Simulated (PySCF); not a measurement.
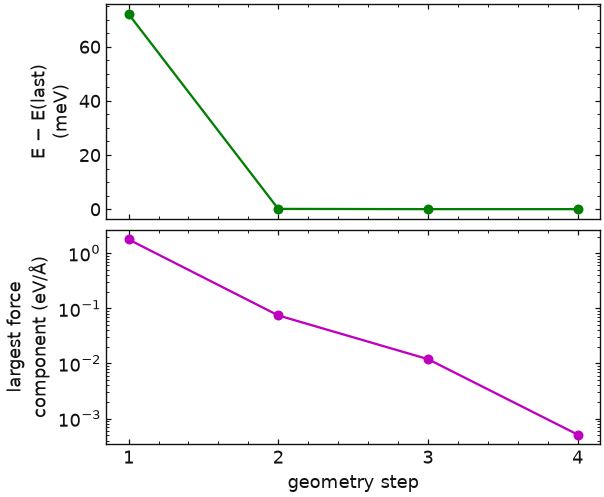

History of a geometry optimisation. The run: RhSF molecule, by RKS-based PBE0, Rh def2-TZVP with ECP28, S def2-TZVP, F def2-TZVP; non-relativistic Hamiltonian with scalar-relativistic core potentials; density fitting (PySCF). The start has point group C∞v, which is kept. A held symmetry can leave a saddle point.

The optimisation met its thresholds at geometry 4, counting the start as the first. The energy fell by about 72 meV from the first step to the last. The largest force component goes from about 1.8 eV/Å at the start to 5 × 10⁻⁴ eV/Å at the end.

The PySCF run behind this (3 atoms in its input) took 4.5 s on 4 threads (processor not recorded).
